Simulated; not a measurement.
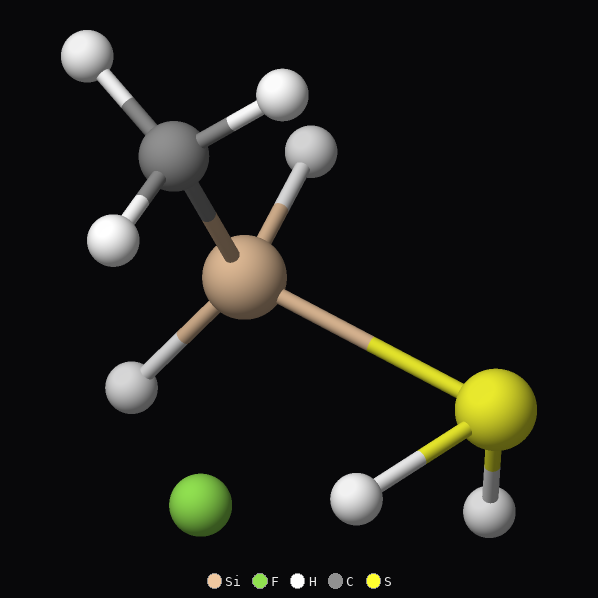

Geometry: start. Level of theory: RKS PBE0-D4/def2-SVP.

Predict the main results.

The species is CH7FSSi.
- dipole moment: 2.15 D

The PBE0-D4/def2-SVP run behind this (11 atoms in its input) needed 46 s on 4 threads of Arm Neoverse V2. The host was shared, and the program was a development build.
